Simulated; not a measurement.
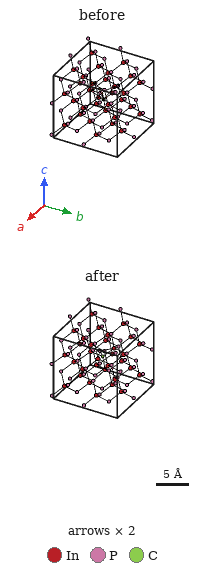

The structure of a defect cell of composition In₃₂P₃₂C (cell charge −1) before (top) and after (bottom) a relaxation, at one scale. The orange arrows give the displacements, magnified 2 times.

A ball-and-stick model of the cell of the calculation (origin shifted), seen from a free direction.

Method: DFT, PBEsol, PAW, plane waves. Settings: plane-wave cutoff 420 eV; k-point mesh 1 × 1 × 1; mesh shifted by (0.25, 0.25, 0.25); collinear spin; atoms relaxed in a fixed cell; force threshold 0.03 eV/Å; at most 80 steps.

Q: Describe what moved and what it gained.

A: The energy falls by 6.609 eV per cell of the calculation in 8 geometry steps. Largest force component: 17 eV/Å at the start, 0.016 eV/Å at the end. The C atom moves most: 0.71 Å along [−1 −1 1]. Largest moves by element: C 0.71 Å, P 0.51 Å, In 0.47 Å. The lattice vectors keep their values. Some distances before and after: In–P 1.832 → 2.434 Å, C–In 2.743 → 2.256 Å, C–In 2.695 → 2.256 Å, C–In 1.831 → 2.189 Å. Among the angles between lasting bonds that change: P–In–C 128.6° → 110.2°, In–C–P 69.0° → 86.6°, P–In–P 90.7° → 75.0°. Cost: 12 s on 1 × NVIDIA GB200 with 8 threads of Arm Neoverse-V2, peak memory 2.1 GiB.

Limits of the set-up: the cell is charged, on a uniform background, and energies carry no finite-size correction.
